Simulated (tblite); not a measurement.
## C₆H₁₁AlS₂: geometry relaxation (part 1 of 2)

The run: geometry relaxation of C₆H₁₁AlS₂. Method and program: GFN2-xTB geometry optimisation, gas phase (tblite 0.8.0).

It belongs to a series of runs on one base structure; here: H on C replaced by vinyl.

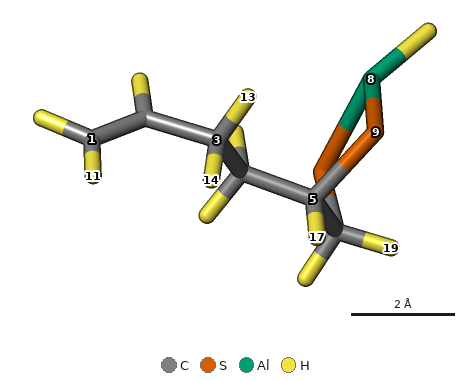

Fig. 1: The input geometry (stick view, seen at a tilt; atoms are numbered from 1 in the order of the input). Sticks mark near contacts.

Key numbers:

```tsv
quantity	value
outcome	converged
total energy	−708.7232 eV
hardware	1 CPU thread, shared host
wall time	1.4 s
peak memory	0.18 GiB
```

Input file:
```
{"job": {"kind": "relax", "xc": "GFN2-xTB", "basis": "xTB"}, "charge": 0, "multiplicity": 1}
C     -3.374000     0.672300     0.642900
C     -2.106000     0.945100     0.622000
C     -1.014100    -0.042300     0.948500
C     -0.184400    -0.101700    -0.309100
C      0.972600    -1.043600    -0.212100
C      1.789700    -1.093300    -1.479300
S      2.247000     0.610000    -1.953800
Al     3.024900     1.232200     0.124700
S      2.121100    -0.626800     1.155400
H     -4.067100     1.505500     0.392900
H     -3.793900    -0.321800     0.891100
H     -1.764400     1.955400     0.375200
H     -0.484500     0.237900     1.866100
H     -1.562900    -1.017700     1.091800
H      0.140400     0.954100    -0.515800
H     -0.846900    -0.428800    -1.119100
H      0.604600    -2.063700    -0.009400
H      1.164600    -1.525500    -2.292700
H      2.685700    -1.741500    -1.382600
H      4.442500     1.904800     0.411500
```

The first line tells a small driver script what to run in tblite; the rest is the geometry in Å.

Launched with:
```bash
OMP_NUM_THREADS=1 python <driver script> task.json out
```

Log:
```
step      E/eV     max force
  0    -707.96168    2.142
  1    -708.13349    2.258
  2    -708.27822    1.081
  3    -708.41196    0.743
  4    -708.50213    0.649
  5    -708.57510    0.559
  6    -708.61501    0.393
  7    -708.63662    0.329
  8    -708.65032    0.204
  9    -708.65684    0.165
 10    -708.66104    0.141
 11    -708.66444    0.152
 12    -708.66823    0.173
 13    -708.67232    0.138
 14    -708.67617    0.149
 15    -708.67954    0.126
 16    -708.68279    0.150
 17    -708.68615    0.132
 18    -708.68962    0.139
 19    -708.69301    0.131
 20    -708.69597    0.109
 21    -708.69841    0.101
 22    -708.70046    0.107
 23    -708.70216    0.083
 24    -708.70351    0.085
 25    -708.70460    0.071
 26    -708.70565    0.088
 27    -708.70682    0.088
 28    -708.70813    0.094
 29    -708.70942    0.096
 30    -708.71056    0.076
 31    -708.71158    0.074
 32    -708.71259    0.078
 33    -708.71351    0.073
 34    -708.71426    0.061
 35    -708.71484    0.057
 36    -708.71533    0.048
 37    -708.71577    0.039
 38    -708.71615    0.042
 39    -708.71647    0.046
 40    -708.71678    0.048
 41    -708.71713    0.050
 42    -708.71749    0.050
 43    -708.71789    0.047
 44    -708.71831    0.046
 45    -708.71876    0.047
 46    -708.71918    0.047
 47    -708.71950    0.032
 48    -708.71978    0.044
 49    -708.72008    0.050
 50    -708.72043    0.046
 51    -708.72077    0.041
 52    -708.72104    0.039
 53    -708.72127    0.035
 54    -708.72148    0.038
 55    -708.72168    0.034
 56    -708.72181    0.026
 57    -708.72188    0.018
 58    -708.72195    0.020
 59    -708.72201    0.021
 60    -708.72207    0.023
 61    -708.72212    0.016
 62    -708.72217    0.015
 63    -708.72222    0.021
 64    -708.72229    0.024
 65    -708.72237    0.025
 66    -708.72245    0.020
 67    -708.72253    0.019
 68    -708.72261    0.024
 69    -708.72267    0.022
 70    -708.72272    0.015
 71    -708.72277    0.016
 72    -708.72283    0.022
 73    -708.72291    0.025
 74    -708.72299    0.020
 75    -708.72304    0.015
 76    -708.72308    0.012
 77    -708.72312    0.016
 78    -708.72315    0.014
 79    -708.72317    0.009
```

Trajectory as extended XYZ (Å, eV, eV/Å), 24 of the 80 frames kept, from step=0 to step=79:
```
20
Properties=species:S:1:pos:R:3:forces:R:3 step=0 energy=-707.96168
C    -3.3740    0.6723    0.6429   -2.1260   0.2100  -0.1560
C    -2.1060    0.9451    0.6220    1.5060   0.4880   0.6380
C    -1.0141   -0.0423    0.9485   -1.8250  -0.5980  -0.0170
C    -0.1844   -0.1017   -0.3091   -0.1480   0.6940   0.0890
C     0.9726   -1.0436   -0.2121    0.5620  -0.6400   0.0930
C     1.7897   -1.0933   -1.4793   -0.0200  -0.4790  -0.7020
S     2.2470    0.6100   -1.9538    0.8110   0.5000  -0.0700
Al    3.0249    1.2322    0.1247   -0.0380  -1.5470  -0.5750
S     2.1211   -0.6268    1.1554    0.3490   0.8450   0.4830
H    -4.0671    1.5055    0.3929    0.2330  -1.0530   0.2290
H    -3.7939   -0.3218    0.8911    0.3140   0.9270  -0.2230
H    -1.7644    1.9554    0.3752   -0.1010  -0.3220   0.0760
H    -0.4845    0.2379    1.8661    0.0870  -0.1030  -0.3700
H    -1.5629   -1.0177    1.0918    0.8470   0.6390   0.1760
H     0.1404    0.9541   -0.5158    0.0510  -0.7450   0.0010
H    -0.8469   -0.4288   -1.1191    0.1860   0.0920  -0.0720
H     0.6046   -2.0637   -0.0094    0.1390   0.2420   0.1680
H     1.1646   -1.5255   -2.2927    0.3780   0.4610   0.2580
H     2.6857   -1.7415   -1.3826   -0.4050   0.4910   0.0120
H     4.4425    1.9048    0.4115   -0.7980  -0.1020  -0.0380
20
Properties=species:S:1:pos:R:3:forces:R:3 step=3 energy=-708.41196
C    -3.3971    0.6923    0.6382   -0.4540  -0.0080   0.0600
C    -2.1208    0.9606    0.6641    0.5490   0.3030   0.0580
C    -1.0740   -0.0465    0.9486    0.4800   0.1270  -0.1150
C    -0.1940   -0.0979   -0.2961    0.0890  -0.3420   0.0210
C     0.9989   -1.0553   -0.2082   -0.2260   0.3510   0.2080
C     1.7910   -1.0970   -1.5010    0.0000   0.6330   0.3070
S     2.3037    0.6354   -1.9635    0.3100  -0.1670  -0.3570
Al    3.0324    1.1246    0.0833    0.5010  -0.4140  -0.2540
S     2.1400   -0.5736    1.1887   -0.2050  -0.0320   0.2400
H    -4.0822    1.4637    0.3988   -0.6490   0.3010  -0.1510
H    -3.7830   -0.2739    0.8797   -0.1710  -0.2480   0.0710
H    -1.7645    1.9431    0.3811    0.0150   0.0510   0.1400
H    -0.4866    0.2253    1.8310    0.0200   0.0090  -0.0760
H    -1.5272   -1.0098    1.1090   -0.1500  -0.4340   0.2030
H     0.1492    0.9191   -0.5162    0.1340   0.0000   0.0250
H    -0.8307   -0.4204   -1.1252    0.1090  -0.0150  -0.1120
H     0.6141   -2.0567    0.0072    0.2350   0.0060   0.1940
H     1.1781   -1.5005   -2.2946   -0.1200   0.1190  -0.3310
H     2.6707   -1.7160   -1.3842    0.2500  -0.0550  -0.0620
H     4.3769    1.8943    0.4076   -0.7160  -0.1860  -0.0690
20
Properties=species:S:1:pos:R:3:forces:R:3 step=7 energy=-708.63662
C    -3.4278    0.7215    0.6448    0.0160  -0.0230   0.0530
C    -2.1331    0.9795    0.6922   -0.1960  -0.1320  -0.2290
C    -1.0791   -0.0553    0.9436   -0.0920   0.0610   0.0700
C    -0.1945   -0.1145   -0.2946   -0.0180   0.0980  -0.0240
C     1.0060   -1.0318   -0.1816    0.1000  -0.0250  -0.1030
C     1.7967   -1.0492   -1.4933    0.0670  -0.1450  -0.0050
S     2.3880    0.6273   -2.0310    0.0310  -0.1580  -0.1400
Al    3.1020    0.9811    0.0148   -0.1270  -0.1980  -0.0710
S     2.1131   -0.5459    1.2465   -0.1690  -0.0850  -0.0910
H    -4.1702    1.4633    0.3884    0.1350  -0.0570   0.0840
H    -3.7980   -0.2653    0.8794   -0.0520   0.0690  -0.0060
H    -1.7566    1.9568    0.4094   -0.0400  -0.0250   0.1880
H    -0.4728    0.2222    1.8068    0.0420   0.0570   0.0640
H    -1.5160   -1.0381    1.1446   -0.0540   0.1310  -0.0430
H     0.1746    0.8939   -0.5112    0.0090   0.1490   0.0190
H    -0.8029   -0.4234   -1.1476    0.0240  -0.1020  -0.0520
H     0.6637   -2.0463    0.0463    0.1740   0.0050   0.0100
H     1.1866   -1.4451   -2.3141    0.0060   0.1840   0.1740
H     2.6753   -1.6909   -1.3950   -0.0160  -0.0110  -0.0090
H     4.2399    1.8709    0.4000    0.1620   0.2100   0.1100
20
Properties=species:S:1:pos:R:3:forces:R:3 step=10 energy=-708.66104
C    -3.4357    0.7201    0.6501    0.0120  -0.0530  -0.0190
C    -2.1417    0.9718    0.6757    0.0200   0.0120   0.0880
C    -1.0814   -0.0512    0.9453    0.0210   0.0460  -0.0790
C    -0.1943   -0.1090   -0.2983    0.0240  -0.0220   0.0070
C     1.0107   -1.0284   -0.1854   -0.0120   0.0160   0.0020
C     1.8044   -1.0516   -1.4905    0.0330   0.0020  -0.0240
S     2.4015    0.6089   -2.0543    0.1090  -0.0190   0.0140
Al    3.1068    0.9546    0.0020    0.0620   0.0450   0.0070
S     2.0931   -0.5535    1.2462    0.0680   0.0650   0.0020
H    -4.1716    1.4634    0.3945    0.0390   0.0180   0.0630
H    -3.8082   -0.2640    0.8804   -0.0720  -0.0160   0.0010
H    -1.7609    1.9574    0.4313   -0.0790  -0.0160   0.0640
H    -0.4691    0.2292    1.8105   -0.1080   0.0400  -0.0820
H    -1.5225   -1.0305    1.1449   -0.0090   0.0580  -0.0230
H     0.1772    0.9049   -0.5085   -0.0510  -0.0080  -0.0040
H    -0.7964   -0.4330   -1.1538    0.0380   0.0190   0.0320
H     0.6871   -2.0455    0.0507    0.0220  -0.0330  -0.0560
H     1.1840   -1.4235   -2.3036   -0.0950  -0.0330  -0.0210
H     2.6782   -1.6940   -1.3972    0.0330  -0.1260   0.0040
H     4.2337    1.8845    0.4084   -0.0550   0.0040   0.0240
20
Properties=species:S:1:pos:R:3:forces:R:3 step=14 energy=-708.67617
C    -3.4416    0.7085    0.6517   -0.0650   0.0370   0.0510
C    -2.1501    0.9683    0.6837   -0.0390   0.0120  -0.0370
C    -1.0828   -0.0435    0.9312   -0.0230  -0.0660   0.0620
C    -0.1872   -0.1077   -0.3018    0.0090   0.0080  -0.0320
C     1.0203   -1.0246   -0.1875    0.0730  -0.0030   0.0100
C     1.8162   -1.0592   -1.4959   -0.0390  -0.0390   0.0080
S     2.4447    0.5881   -2.0680    0.0750  -0.0660   0.0310
Al    3.1259    0.9435   -0.0077    0.0090   0.0540   0.0080
S     2.0963   -0.5408    1.2469    0.0510   0.0150  -0.0100
H    -4.1650    1.4686    0.4171   -0.0590   0.0360   0.0430
H    -3.8338   -0.2683    0.8792    0.0110  -0.0420  -0.0490
H    -1.7841    1.9612    0.4642   -0.0310   0.0920  -0.0050
H    -0.4879    0.2475    1.7972    0.0800   0.0350   0.0710
H    -1.5291   -1.0143    1.1385    0.0020  -0.1190  -0.0190
H     0.1690    0.9108   -0.5097    0.0480  -0.0050  -0.0490
H    -0.7838   -0.4364   -1.1551   -0.0270  -0.0060  -0.0670
H     0.7101   -2.0498    0.0397   -0.0330   0.0570  -0.0040
H     1.1643   -1.4139   -2.2971    0.0800  -0.0300   0.0140
H     2.6790   -1.7254   -1.4007   -0.1360  -0.0150  -0.0580
H     4.2145    1.8980    0.4224    0.0170   0.0450   0.0320
20
Properties=species:S:1:pos:R:3:forces:R:3 step=17 energy=-708.68615
C    -3.4538    0.7054    0.6604    0.0300   0.0440   0.0320
C    -2.1603    0.9680    0.6865   -0.0430  -0.0120  -0.0250
C    -1.0845   -0.0452    0.9278   -0.0240   0.0860  -0.0060
C    -0.1817   -0.1070   -0.3076   -0.0570   0.0110   0.0420
C     1.0335   -1.0199   -0.1868   -0.0990   0.0430  -0.0250
C     1.8192   -1.0677   -1.4982    0.0040   0.0290   0.0110
S     2.4879    0.5627   -2.0723    0.0360  -0.0620  -0.0170
Al    3.1421    0.9477   -0.0118   -0.0470  -0.0030   0.0140
S     2.1084   -0.5292    1.2456    0.0040  -0.0250  -0.0350
H    -4.1709    1.4786    0.4409   -0.0560  -0.0490   0.0590
H    -3.8502   -0.2777    0.8700    0.0650   0.0850  -0.0690
H    -1.8070    1.9754    0.4866   -0.0340  -0.1030   0.0130
H    -0.4921    0.2640    1.7954    0.0030  -0.0990  -0.0440
H    -1.5321   -1.0202    1.1308    0.0890   0.0090  -0.0030
H     0.1699    0.9130   -0.5185    0.0450  -0.0160  -0.0290
H    -0.7776   -0.4385   -1.1641    0.0320   0.0000   0.0180
H     0.7199   -2.0449    0.0317   -0.0320   0.0300   0.0850
H     1.1598   -1.4142   -2.2936    0.0060   0.0000  -0.0480
H     2.6611   -1.7544   -1.4119    0.0020  -0.0670  -0.0160
H     4.2034    1.9148    0.4375    0.0760   0.1000   0.0420
20
Properties=species:S:1:pos:R:3:forces:R:3 step=21 energy=-708.69841
C    -3.4692    0.7098    0.6758   -0.0210  -0.0280  -0.0420
C    -2.1765    0.9659    0.6895    0.0330   0.0190   0.0530
C    -1.0904   -0.0379    0.9189    0.0400  -0.0400  -0.0540
C    -0.1823   -0.0993   -0.3121    0.0610   0.0300  -0.0690
C     1.0337   -1.0096   -0.1892    0.0350  -0.0510  -0.0010
C     1.8215   -1.0803   -1.5016   -0.0190  -0.0730  -0.0180
S     2.5516    0.5184   -2.0801    0.0180  -0.0030   0.0240
Al    3.1583    0.9614   -0.0118    0.0480   0.0390   0.0090
S     2.1221   -0.5213    1.2361   -0.0490  -0.0020  -0.0160
H    -4.1932    1.4829    0.4853   -0.0360  -0.0040   0.0330
H    -3.8588   -0.2785    0.8448   -0.0180  -0.0710   0.0160
H    -1.8389    1.9781    0.5151    0.0890   0.0460  -0.0160
H    -0.4957    0.2640    1.7857    0.0050  -0.0230  -0.0040
H    -1.5161   -1.0233    1.1196    0.0080   0.0280  -0.0140
H     0.1796    0.9136   -0.5359   -0.0100   0.0560   0.0060
H    -0.7658   -0.4407   -1.1716   -0.0380   0.0120  -0.0020
H     0.7219   -2.0314    0.0423   -0.0550  -0.0010   0.0770
H     1.1557   -1.4122   -2.2994   -0.0300   0.0640  -0.0270
H     2.6350   -1.8042   -1.4267   -0.0040   0.0070   0.0710
H     4.2024    1.9552    0.4638   -0.0540  -0.0080  -0.0260
20
Properties=species:S:1:pos:R:3:forces:R:3 step=24 energy=-708.70351
C    -3.4746    0.7085    0.6768    0.0420  -0.0300   0.0130
C    -2.1803    0.9677    0.6965   -0.0070   0.0080  -0.0530
C    -1.0876   -0.0361    0.9084   -0.0090   0.0130   0.0350
C    -0.1771   -0.0932   -0.3209   -0.0180  -0.0020  -0.0050
C     1.0342   -1.0102   -0.1911   -0.0040   0.0070  -0.0160
C     1.8206   -1.0920   -1.5042    0.0000   0.0060   0.0210
S     2.5788    0.4999   -2.0803   -0.0040  -0.0350   0.0540
Al    3.1689    0.9674   -0.0113   -0.0360  -0.0600  -0.0050
S     2.1206   -0.5179    1.2304    0.0160   0.0500   0.0040
H    -4.2078    1.4812    0.5076    0.0520  -0.0440   0.0200
H    -3.8621   -0.2846    0.8360    0.0200  -0.0110   0.0080
H    -1.8388    1.9808    0.5244    0.0350   0.0080   0.0190
H    -0.4961    0.2578    1.7791    0.0470   0.0310   0.0100
H    -1.5071   -1.0212    1.1133   -0.0420  -0.0460  -0.0580
H     0.1833    0.9209   -0.5421    0.0000   0.0260  -0.0120
H    -0.7651   -0.4390   -1.1746   -0.0170   0.0340  -0.0520
H     0.7143   -2.0260    0.0597   -0.0400   0.0150   0.0010
H     1.1499   -1.4018   -2.3073    0.0100   0.0170   0.0110
H     2.6262   -1.8233   -1.4225   -0.0240  -0.0110   0.0180
H     4.1948    1.9717    0.4705   -0.0200   0.0230  -0.0120
20
Properties=species:S:1:pos:R:3:forces:R:3 step=27 energy=-708.70682
C    -3.4736    0.7027    0.6797    0.0330   0.0020   0.0220
C    -2.1807    0.9691    0.6949    0.0540  -0.0270   0.0130
C    -1.0863   -0.0348    0.9042    0.0100  -0.0050  -0.0320
C    -0.1760   -0.0876   -0.3286   -0.0360   0.0200   0.0180
C     1.0329   -1.0089   -0.1933   -0.0630   0.0510   0.0340
C     1.8198   -1.1006   -1.5031   -0.0030   0.0190   0.0270
S     2.5987    0.4809   -2.0736    0.0030  -0.0030  -0.0410
Al    3.1734    0.9673   -0.0102    0.0210   0.0130   0.0200
S     2.1212   -0.5094    1.2275   -0.0430  -0.0220   0.0450
H    -4.2100    1.4746    0.5271    0.0270  -0.0180  -0.0100
H    -3.8614   -0.2923    0.8310    0.0620   0.0040   0.0070
H    -1.8353    1.9846    0.5346   -0.0270  -0.0390   0.0150
H    -0.4908    0.2587    1.7752   -0.0180  -0.0140  -0.0460
H    -1.5068   -1.0243    1.0990    0.0040   0.0410  -0.0320
H     0.1848    0.9289   -0.5485   -0.0140  -0.0410   0.0010
H    -0.7665   -0.4319   -1.1838    0.0290   0.0490   0.0030
H     0.7032   -2.0191    0.0706   -0.0040   0.0290  -0.0310
H     1.1470   -1.3930   -2.3106    0.0130  -0.0260   0.0180
H     2.6153   -1.8411   -1.4174   -0.0130  -0.0360  -0.0070
H     4.1858    1.9869    0.4735   -0.0350   0.0030  -0.0220
20
Properties=species:S:1:pos:R:3:forces:R:3 step=31 energy=-708.71158
C    -3.4655    0.6942    0.6895   -0.0230   0.0020   0.0060
C    -2.1752    0.9676    0.6980   -0.0400   0.0290   0.0350
C    -1.0831   -0.0336    0.8904   -0.0040   0.0030  -0.0060
C    -0.1782   -0.0751   -0.3396    0.0470   0.0120  -0.0330
C     1.0239   -0.9975   -0.1909    0.0570  -0.0220  -0.0270
C     1.8181   -1.1100   -1.4954    0.0100  -0.0030  -0.0160
S     2.6351    0.4497   -2.0733    0.0140  -0.0030   0.0060
Al    3.1840    0.9608   -0.0077   -0.0460  -0.0220   0.0020
S     2.1093   -0.4986    1.2347   -0.0360   0.0000   0.0020
H    -4.2088    1.4607    0.5549   -0.0050   0.0270  -0.0220
H    -3.8447   -0.3050    0.8257    0.0490  -0.0350   0.0170
H    -1.8349    1.9848    0.5553   -0.0120   0.0400  -0.0070
H    -0.4853    0.2556    1.7591    0.0050  -0.0440   0.0180
H    -1.5058   -1.0226    1.0710    0.0080  -0.0240   0.0190
H     0.1856    0.9370   -0.5576    0.0200   0.0710   0.0090
H    -0.7626   -0.4102   -1.2006   -0.0030  -0.0090  -0.0190
H     0.6858   -2.0017    0.0810   -0.0070  -0.0100  -0.0300
H     1.1453   -1.3838   -2.3094   -0.0170  -0.0460   0.0350
H     2.5924   -1.8742   -1.4096   -0.0200   0.0130   0.0170
H     4.1594    2.0126    0.4729    0.0030   0.0200  -0.0050
20
Properties=species:S:1:pos:R:3:forces:R:3 step=34 energy=-708.71426
C    -3.4623    0.6902    0.6954    0.0080   0.0020   0.0000
C    -2.1735    0.9705    0.7051   -0.0050   0.0200  -0.0320
C    -1.0808   -0.0332    0.8817   -0.0090   0.0250   0.0310
C    -0.1743   -0.0656   -0.3490   -0.0270   0.0210   0.0220
C     1.0233   -0.9932   -0.1922   -0.0370   0.0110  -0.0270
C     1.8179   -1.1144   -1.4928    0.0170  -0.0100  -0.0200
S     2.6507    0.4360   -2.0723    0.0090  -0.0230   0.0220
Al    3.1812    0.9581   -0.0034   -0.0430  -0.0090   0.0060
S     2.0956   -0.4954    1.2403    0.0240   0.0210  -0.0100
H    -4.2069    1.4565    0.5626   -0.0210  -0.0290   0.0010
H    -3.8244   -0.3167    0.8272   -0.0080   0.0200   0.0100
H    -1.8360    1.9891    0.5623   -0.0120   0.0220   0.0120
H    -0.4822    0.2452    1.7528    0.0220  -0.0250   0.0270
H    -1.5037   -1.0234    1.0584    0.0110  -0.0130  -0.0130
H     0.1883    0.9500   -0.5599    0.0220   0.0150   0.0110
H    -0.7605   -0.3976   -1.2109    0.0310   0.0040  -0.0110
H     0.6740   -1.9938    0.0792    0.0060  -0.0140  -0.0260
H     1.1426   -1.3895   -2.3031   -0.0300  -0.0210  -0.0070
H     2.5792   -1.8884   -1.4022    0.0590  -0.0090   0.0130
H     4.1467    2.0263    0.4689   -0.0170  -0.0100  -0.0070
20
Properties=species:S:1:pos:R:3:forces:R:3 step=38 energy=-708.71615
C    -3.4591    0.6885    0.6989   -0.0030   0.0030  -0.0030
C    -2.1720    0.9755    0.7062    0.0070  -0.0020   0.0220
C    -1.0797   -0.0299    0.8799    0.0150  -0.0040  -0.0140
C    -0.1742   -0.0555   -0.3521    0.0330  -0.0110  -0.0020
C     1.0188   -0.9893   -0.1964    0.0310  -0.0140   0.0190
C     1.8191   -1.1214   -1.4934   -0.0090  -0.0110   0.0150
S     2.6622    0.4229   -2.0695   -0.0020  -0.0150  -0.0220
Al    3.1723    0.9578    0.0004   -0.0080   0.0230  -0.0160
S     2.0884   -0.4923    1.2421   -0.0080  -0.0310  -0.0060
H    -4.2105    1.4478    0.5673   -0.0190  -0.0140   0.0020
H    -3.8127   -0.3210    0.8307   -0.0190   0.0070   0.0050
H    -1.8389    1.9965    0.5688   -0.0030   0.0020   0.0040
H    -0.4768    0.2336    1.7536   -0.0110   0.0130   0.0020
H    -1.5003   -1.0238    1.0470   -0.0090   0.0250  -0.0160
H     0.1936    0.9603   -0.5583    0.0050  -0.0130   0.0160
H    -0.7539   -0.3866   -1.2189   -0.0050   0.0340   0.0080
H     0.6668   -1.9900    0.0726   -0.0080   0.0060  -0.0030
H     1.1377   -1.3976   -2.2999    0.0400  -0.0110  -0.0060
H     2.5800   -1.8973   -1.3948   -0.0100   0.0190  -0.0030
H     4.1341    2.0325    0.4641   -0.0170  -0.0060  -0.0010
```

Hardware used: one thread of Arm Neoverse N1. The machine was shared with other jobs.
